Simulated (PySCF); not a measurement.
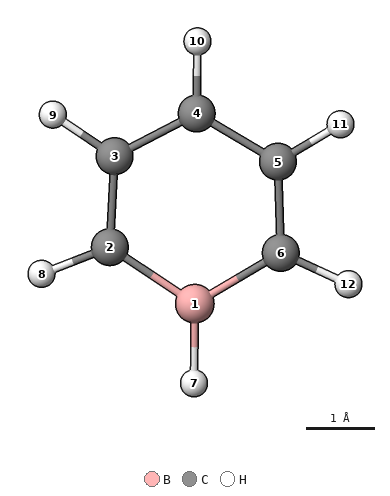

Fig. 1: The structure as given in the input (ball-and-stick view, seen at a tilt; atoms are numbered from 1 in the order of the input).

# NMR shielding calculation of C$_{5}$H$_{6}$B (charge −1)

The run: NMR shielding calculation of C$_{5}$H$_{6}$B, charge −1, SMILES [bH-]1ccccc1. Method and program: GIAO BP86/pcSseg-1 NMR shielding, non-relativistic, gas phase (PySCF 2.14.0).

The geometry comes from this level: GFN2-xTB. Figures and captions count atoms from 1; the log counts them from 0 in places.

**Input file**
```
{"job": {"kind": "nmr", "xc": "BP86", "basis": "pcSseg-1", "pop": true}, "charge": -1, "multiplicity": 1}
B      1.015252     1.099445     0.032784
C      1.395439    -0.353489    -0.030704
C      0.418632    -1.328168    -0.060644
C     -0.935914    -1.013928    -0.034656
C     -1.358816     0.309563     0.024502
C     -0.464899     1.360559     0.058348
H      1.832037     1.984981     0.060908
H      2.432269    -0.713934    -0.055848
H      0.690236    -2.389869    -0.106927
H     -1.675882    -1.814994    -0.060420
H     -2.439808     0.494889     0.042848
H     -0.907347     2.364259     0.103783
```

The first line tells a small driver script what to run in PySCF; the rest is the geometry in Å.

Launch command:
```bash
OMP_NUM_THREADS=1 python <driver script> task.json out
```

**The program's output**
```
coarse grid: 10240 points
cycle   1  E = -218.7542790490  dE =  6.816e-01  |g| = 7.699e-01  |ddm| = 3.294e+00
cycle   2  E = -218.3887068101  dE =  3.656e-01  |g| = 1.369e+00  |ddm| = 3.304e+00
cycle   3  E = -218.9408112351  dE = -5.521e-01  |g| = 1.622e-01  |ddm| = 2.583e+00
cycle   4  E = -218.9443405695  dE = -3.529e-03  |g| = 1.155e-01  |ddm| = 2.705e-01
cycle   5  E = -218.9480518519  dE = -3.711e-03  |g| = 2.530e-02  |ddm| = 1.489e-01
cycle   6  E = -218.9482323572  dE = -1.805e-04  |g| = 9.752e-03  |ddm| = 4.120e-02
cycle   7  E = -218.9482622965  dE = -2.994e-05  |g| = 7.787e-04  |ddm| = 1.072e-02
cycle   8  E = -218.9482623722  dE = -7.575e-08  |g| = 4.485e-04  |ddm| = 1.036e-03
final grid: 99480 points
cycle   9  E = -218.9942489640  dE = -3.062e-05  |g| = 4.957e-03  |ddm| = 3.870e-02
cycle  10  E = -218.9942374792  dE =  1.148e-05  |g| = 8.107e-03  |ddm| = 1.543e-02
cycle  11  E = -218.9942557958  dE = -1.832e-05  |g| = 5.417e-04  |ddm| = 9.309e-03
cycle  12  E = -218.9942559027  dE = -1.069e-07  |g| = 1.944e-04  |ddm| = 6.246e-04
cycle  13  E = -218.9942558767  dE =  2.603e-08  |g| = 7.615e-05  |ddm| = 2.138e-04
cycle  14  E = -218.9942558783  dE = -1.627e-09  |g| = 2.588e-05  |ddm| = 1.153e-04
cycle  15  E = -218.9942558785  dE = -2.097e-10  |g| = 7.626e-06  |ddm| = 3.607e-05
```

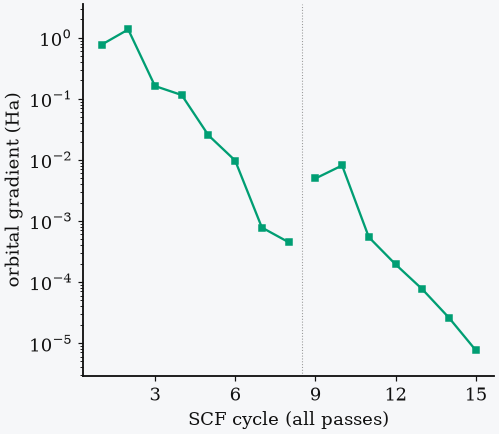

Fig. 2: Convergence of the self-consistent field: orbital gradient against the SCF cycle. The dotted line marks the change from a coarse to the final integration grid. The first 8 cycles use a coarse grid, the final grid takes over at cycle 9, and the field converges after 15 cycles in all.

```
converged SCF energy = -218.9942558785

GIAO shielding tensors (ppm)
atom      isotropic    diamagn.    paramagn.     s11        s22        s33       span
  0 B       73.677     192.611    -118.934     18.076     69.029    133.928    115.852
  1 C       50.924     251.993    -201.069    -79.027     61.622    170.178    249.205
  2 C       51.205     252.633    -201.428    -59.977     59.364    154.227    214.204
  3 C       70.436     254.385    -183.949    -29.322     88.044    152.586    181.908
  4 C       51.198     252.642    -201.444    -60.009     59.399    154.203    214.212
  5 C       50.924     251.993    -201.069    -79.051     61.627    170.197    249.249
  6 H       26.601      31.052      -4.451     25.131     26.001     28.672      3.542
  7 H       24.813      31.009      -6.197     22.806     23.660     27.972      5.166
  8 H       24.545      31.343      -6.798     21.410     24.771     27.455      6.045
  9 H       25.694      32.253      -6.559     22.866     26.062     28.154      5.288
 10 H       24.544      31.345      -6.801     21.412     24.767     27.452      6.040
 11 H       24.814      31.016      -6.202     22.805     23.660     27.977      5.172
```

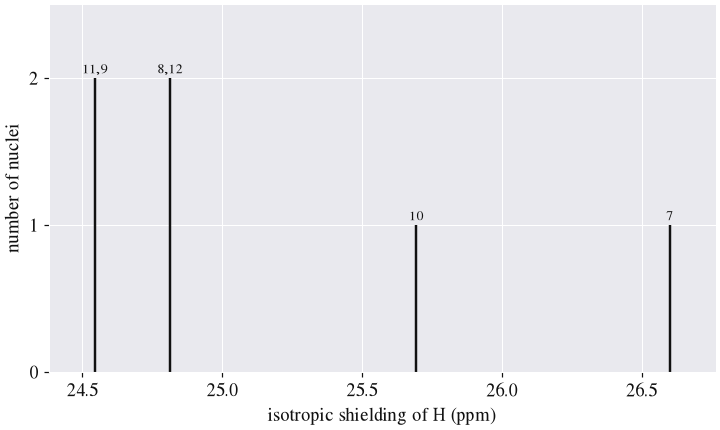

Fig. 3: Isotropic shieldings of the hydrogen nuclei in this fixed geometry, labelled by atom number; shielding grows to the right, so chemical shift grows to the left. The least shielded is H11 (24.5 ppm), the most shielded H7 (26.6 ppm).

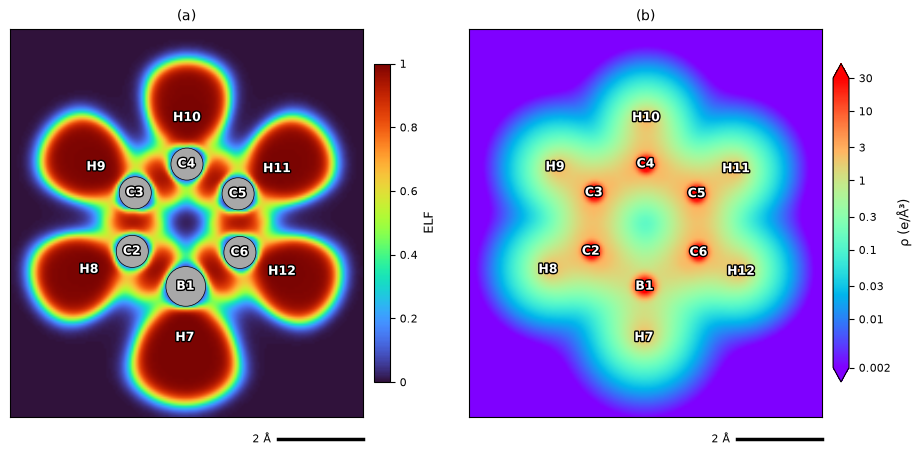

Fig. 4: (a) electron localisation function; (b) electron density on the molecular plane. Grey discs, where drawn, cover atomic cores. The section cuts through B, C and H sites. C–C (1.38 Å): ρ is about 2.1 e/Å³ halfway; the ELF peaks at about 0.95 between the atoms (localised, shared-pair bonding). B–H (1.21 Å): ρ is about 1.1 e/Å³ halfway; the ELF climbs to about 1 towards the hydrogen (a covalent bond by its length).

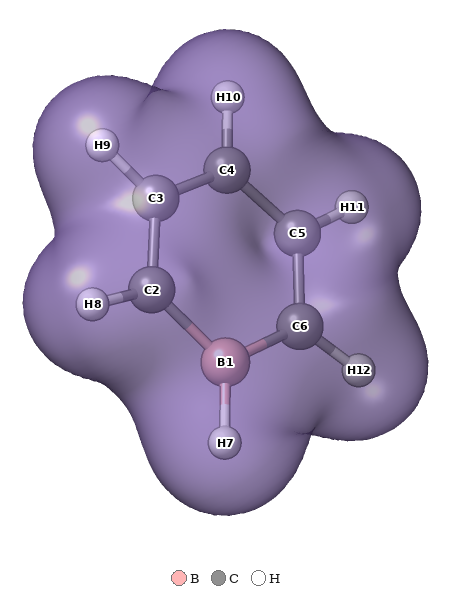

Fig. 5: Isosurface of the electron density at 0.05 e/Å³ (purple), seen at a tilt. At this value the surface is in one piece. On the grid the lowest density along these lines, outside the cores, is 2.1 e/Å³ (C–C, 1.38 Å), 1.3 e/Å³ (C–B, 1.50 Å), 1.8 e/Å³ (C–H, 1.09 Å) and 1.1 e/Å³ (B–H, 1.21 Å).

**Results in brief**

```tsv
quantity	value
outcome	converged
total energy	−218.994256 hartree
HOMO	0.29 eV
LUMO	4.45 eV
isotropic shielding, B	73.7 ppm
isotropic shielding, C	50.9 to 70.4 ppm
isotropic shielding, H	24.5 to 26.6 ppm
hardware	1 CPU thread, shared host
wall time	25 s
peak memory	0.63 GiB
```

**Remarks**

Settings chosen away from the usual ones: BP86/pcSseg-1. The highest filled orbital lies above zero: either the extra electron isn't bound at this level, or the self-interaction error of the functional lifts the level.

Hardware used: one thread of Intel Xeon Platinum 8375C. The machine was shared with other jobs.
